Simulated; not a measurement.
## Electronic structure of ClH6N3Ti (SMILES [NH2][Ti]([NH2])([NH2])[Cl]) in real space

The calculation's input:

```
crystal:
  periodic: [false, false, false]
  atoms:
    - {symbol: N, position_ang: [-1.565733, 0.766951, 0.106102]}
    - {symbol: Ti, position_ang: [0.260580, 0.358771, 0.078605]}
    - {symbol: N, position_ang: [0.541865, -0.972568, 1.363596]}
    - {symbol: N, position_ang: [0.623796, -0.407317, -1.589919]}
    - {symbol: Cl, position_ang: [1.524791, 2.165905, 0.459514]}
    - {symbol: H, position_ang: [-1.982831, 1.370581, 0.803012]}
    - {symbol: H, position_ang: [-2.233489, 0.548295, -0.618160]}
    - {symbol: H, position_ang: [1.462580, -1.228223, 1.696681]}
    - {symbol: H, position_ang: [-0.172159, -1.427288, 1.912838]}
    - {symbol: H, position_ang: [0.747780, 0.141844, -2.430795]}
    - {symbol: H, position_ang: [0.858219, -1.373851, -1.760575]}
basis:
  gaussian: {orbitals: def2-TZVPP}
hamiltonian: {xc: pbe0, dispersion: d4}
output: {orbitals: {seedname: orbitals}}
```

Command:

```sh
dft run in.yaml --threads 2 --pin off --events-out ev --progress --plain --max-ram 32768MiB --backend cpu
```

Geometry: PBE0-D4/def2-TZVP.

Theory: RKS PBE0-D4/def2-TZVPP.

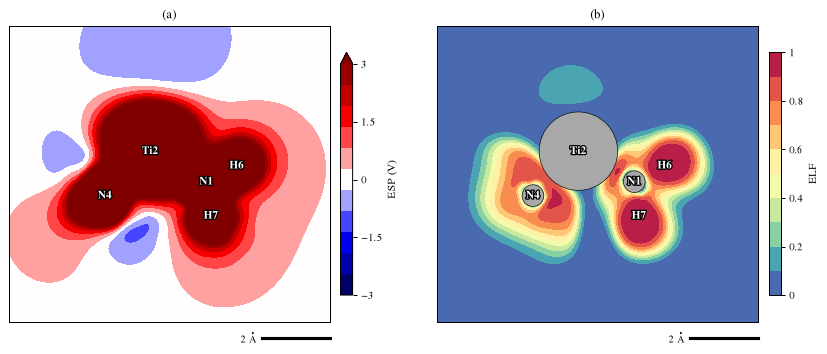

Figure 1. (a) molecular electrostatic potential; (b) ELF on the plane of atoms Ti2, N1 and H7. Grey discs cover the atomic cores in the ELF map.

Q: What does the map show?

A:
- The section cuts through N, Ti and H sites.
- Ti–N (1.87 Å): the ELF peaks at about 0.90 in the valence shell of N, 0.6 Å from its nucleus, and is about 0.35 at the midpoint.
- N–H (1.01 Å): the ELF climbs to about 1 towards the hydrogen, as it does in any bond to H; a covalent bond by its length.
- In this plane, outside the dense part of the molecule, the potential is most negative (−1.0 V) near N1 and N4.

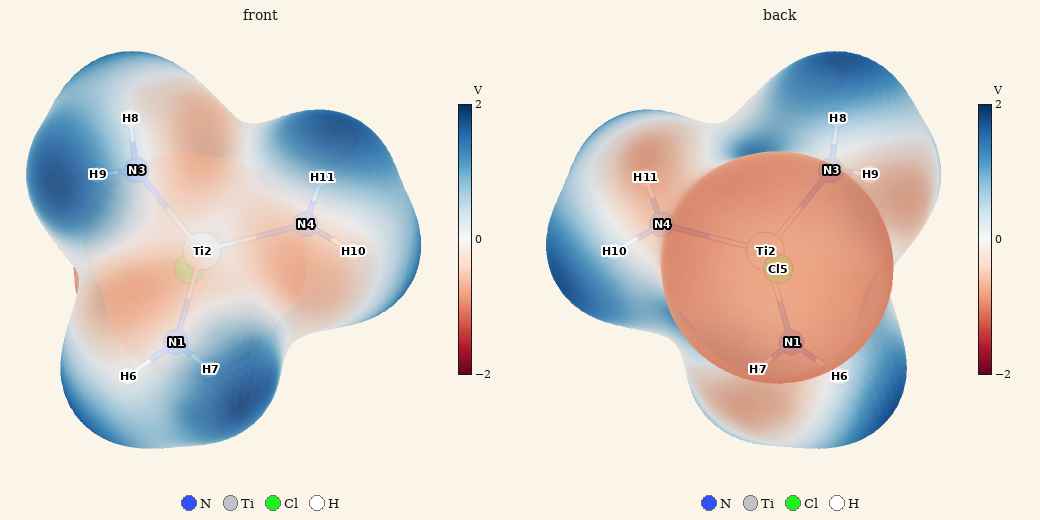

Figure 2. The molecular electrostatic potential painted on the density surface at 0.002 e/bohr³, seen from the front and from behind; red is negative and blue positive.

Q: Describe the electrostatic potential map.

A: The most negative region (about −1.0 V) lies over Cl5, the most positive (about +1.7 V) over the H atoms.

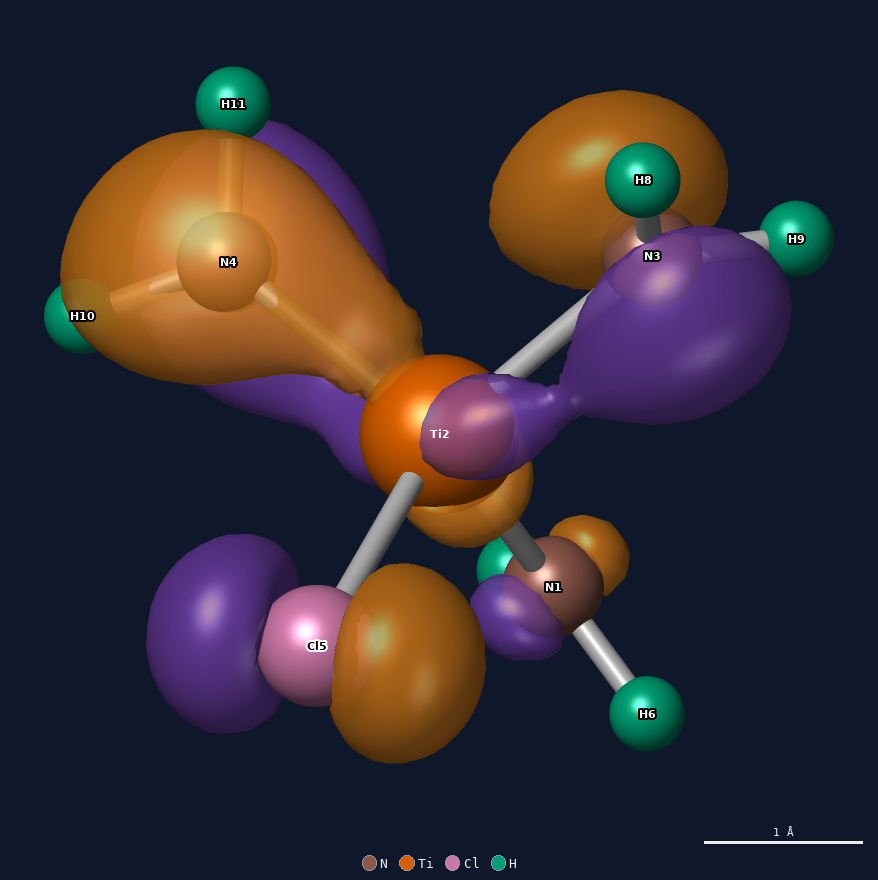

Figure 3. The HOMO−1 at ±0.15 Å⁻³ᐟ² (orange and purple are the two phases), seen at an oblique angle.

Q: What is the character of this orbital?

A: It lies mainly on N4 (about 35 %), N3 (about 20 %), Ti2 (about 15 %) and Cl5 (about 15 %); largely a combination of lone pairs on N4, N3 and Cl5. It is one of a degenerate set, so its orientation is arbitrary. Its energy is −7.70 eV.

The PBE0-D4/def2-TZVPP single point behind this (11 atoms in its input) took 21 s of wall time on 2 threads (processor not recorded). The program was a development build.
